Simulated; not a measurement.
BClH2O

Input file:

```
crystal:
  periodic: [false, false, false]
  atoms:
    - { symbol: B, position_ang: [0.295667, -0.068327, -0.073517] }
    - { symbol: Cl, position_ang: [0.517764, -0.157763, 1.736445] }
    - { symbol: H, position_ang: [1.272073, 0.203477, -0.699787] }
    - { symbol: O, position_ang: [-0.887423, -0.294353, -0.656264] }
    - { symbol: H, position_ang: [-1.583182, -0.529734, -0.026378] }
basis:
  gaussian: { orbitals: cc-pVDZ }
hamiltonian:
  xc: pbe0
relax:
  f_tol: 0.03
  max_steps: 50
output:
  orbitals: {}
```

Run with:

```sh
dft run input.yaml --threads 1 --pin off --max-ram 2048MiB --backend cpu --events-out ev --progress --plain --runs-dir out
```

The fields are those of the run's last geometry, not of the input's.

All numbers below come from RKS PBE0/cc-pVDZ.

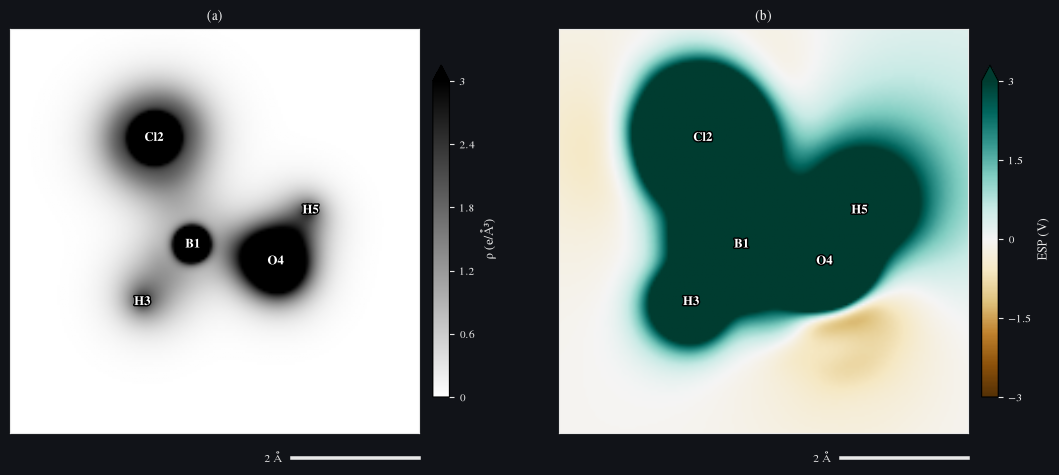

Figure 1. (a) total electron density; (b) molecular electrostatic potential on the molecular plane.

**Interpret the plot.**

Atoms in the plane: B, Cl, H and O.
B–O (1.34 Å): ρ at the midpoint is about 2.2 e/Å³.
B–Cl (1.78 Å): the density is about 1.3 e/Å³ at the midpoint.
O–H (0.97 Å): the density is about 3.7 e/Å³ at the midpoint.
B–H (1.20 Å): ρ is about 1.2 e/Å³ halfway.
In this plane, outside the dense part of the molecule, the potential is most negative (−1.2 V) near O4.

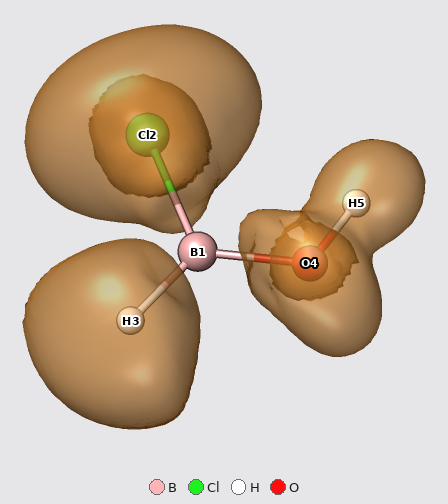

Figure 2. Isosurface of the ELF at 0.75 (orange), seen at a tilt. Core shells and regions of very low density are left out.

**Identify the bonds, lone pairs and shells in this picture.**

The surface consists of one region around a hydrogen nucleus, one region on Cl in which the atom's valence shell and bonds are merged and one joined region spread over several atoms (H, O), in which their bonds and any lone pairs are merged. Along the contacts the grid gives the following. B–O (1.34 Å): the ELF peaks at about 0.90 between the atoms (a polar covalent bond). B–Cl (1.78 Å): the ELF peaks at about 0.90 between the atoms; a shared but strongly polarised pair.

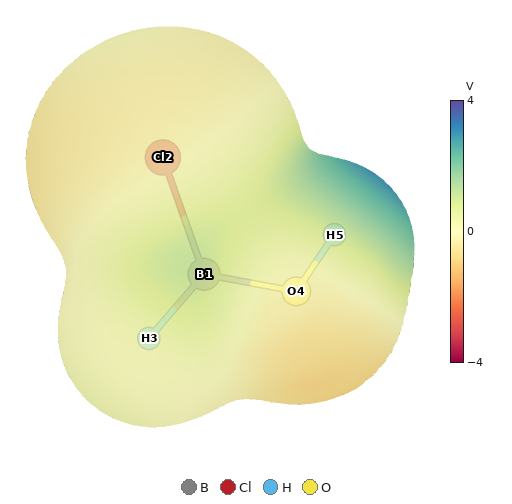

Figure 3. The electrostatic potential painted on the density surface at 0.002 e/bohr³, seen across its widest extent; red is negative and blue positive.

**Describe the electrostatic potential map.**

The most negative region (about −0.9 V, or −21 kcal/mol for a unit charge) lies over O4, the most positive (about +2.9 V, or +67 kcal/mol for a unit charge) over H5.

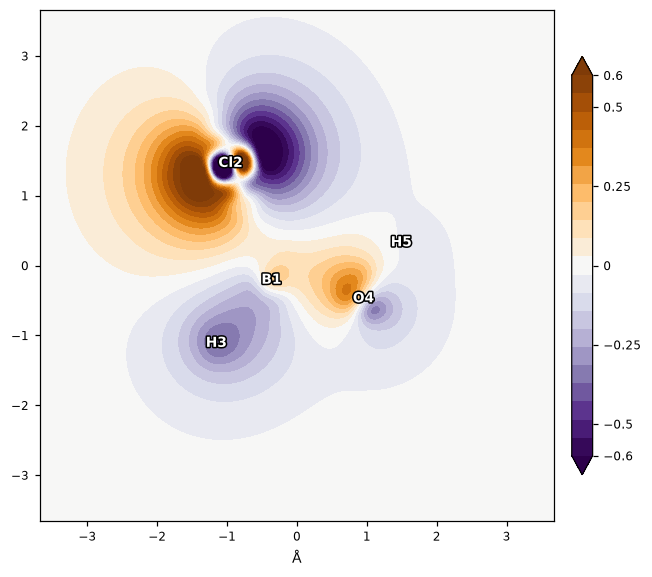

Figure 4. The HOMO on the molecular plane (values in Å⁻³ᐟ²; the overall sign is arbitrary).

**Where does this orbital lie, and at what energy?**

By Hirshfeld shares it lies mainly on Cl2 (about 80 %), B1 (about 10 %) and H3 (about 5 %); it is symmetric in the molecular plane (an in-plane orbital: σ, lone-pair or in-plane π type); largely a lone pair of Cl2. Its energy is −9.01 eV.

The PBE0/cc-pVDZ relaxation behind this (5 atoms in its input) needed 7 s on one thread of Arm Neoverse V2, with a peak memory of 0.12 GiB. The host was shared with other jobs. The program was a development build.
